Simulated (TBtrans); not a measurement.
# Bicyclooctanedithiol between adatoms on two Au(111) faces, 3 x 3 cell: one junction, two ways to compute it

The conductance of bicyclooctanedithiol between adatoms on two Au(111) faces, 3 x 3 cell, counted for one cell of the surface net, at zero bias, for electrons of each energy, on one geometry (PBE, SIESTA), by DZP basis; SZP basis. SZ, SZP and DZP are atomic-orbital bases of growing size. The atoms stand where they were built, without relaxation. Spin–orbit coupling is left out. Both spins are treated alike.

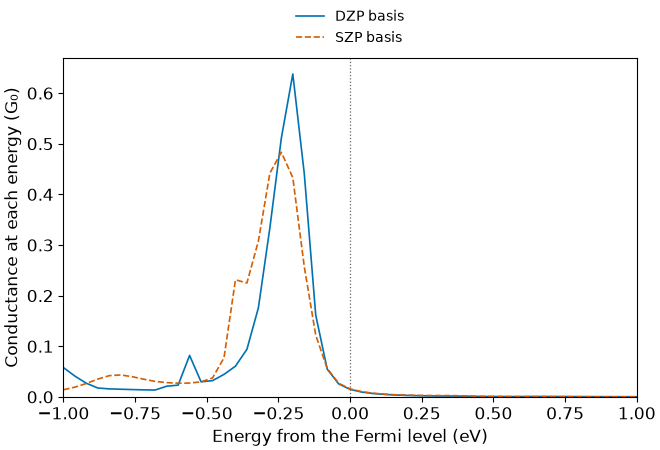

| run | conductance at the Fermi level (G₀ = 2e²/h) |
| --- | --- |
| DZP basis | 0.0148 |
| SZP basis | 0.0157 |

At the Fermi level the conductances lie within 6 % of each other. The largest difference from the first one anywhere in the window is 0.20 G₀. Peaks and dips narrower than the step between energies can be missed or misdrawn.

Wall times in the study that this comes from, which may hold more runs than are used here (TBtrans, transmission, PBE, H6Au37C4S, 96 atoms, k-mesh 4×4×2, transverse mesh 4×4), all on 8 MPI ranks of Arm Neoverse V2, shared host:

| basis | wall time |
| --- | --- |
| DZP | 14 min |
| SZP | 4.5 min |

Each time is that of one step. Some steps read the files of earlier runs, which need not all be listed here.
